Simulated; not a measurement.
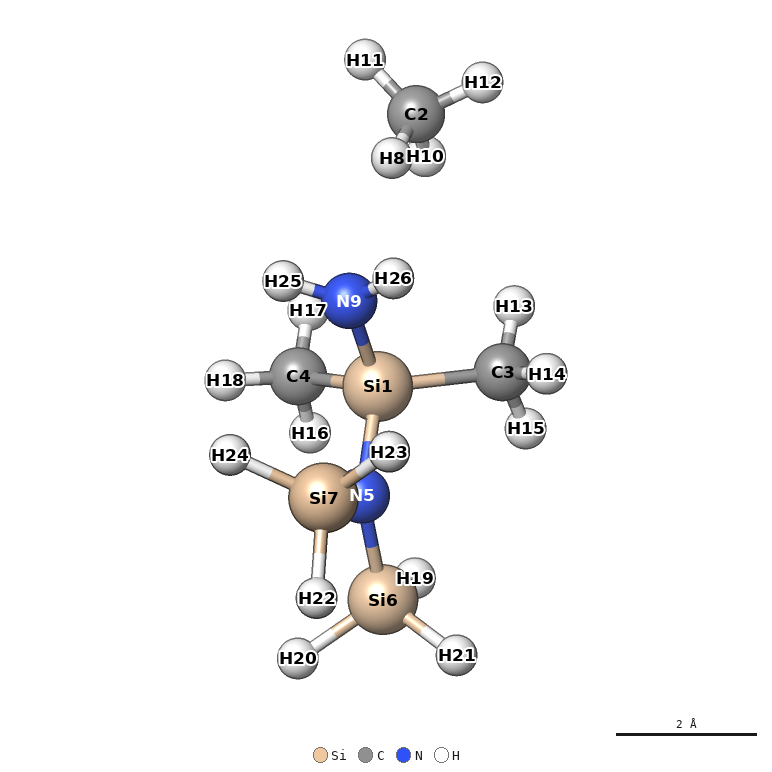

The geometry was computed by an optimisation with PBE0-D4/def2-TZVP. No frequency run is at hand to confirm it as a minimum.

> Describe the coordination of atom 3.

C3 has 4 neighbours (Si1 at 1.86, H13 at 1.09, H14 at 1.09, H15 at 1.09 Å); the arrangement is tetrahedral.

> What is the geometry at N5?

N5 has 3 neighbours (Si1 at 1.75, Si6 at 1.73, Si7 at 1.73 Å); the arrangement is trigonal planar.

> Describe the coordination of atom 7.

Si7 has 4 neighbours (N5 at 1.73, H22 at 1.49, H23 at 1.49, H24 at 1.49 Å); the arrangement is tetrahedral.

> How are the neighbours of atom 9 arranged?

N9 has 3 neighbours (Si1 at 1.72, H25 at 1.01, H26 at 1.01 Å); the arrangement is trigonal planar.

> What is the dihedral angle C4–Si1–N5–Si7?

118° in size, that is anticlinal.

Cost: the PBE0-D4/def2-TZVP run behind this (26 atoms in its input) took 3.2 min (wall time) on one NVIDIA H100 GPU, with 4 threads of AMD EPYC 7R13. The host and GPU were shared with other jobs. The program was a development build.
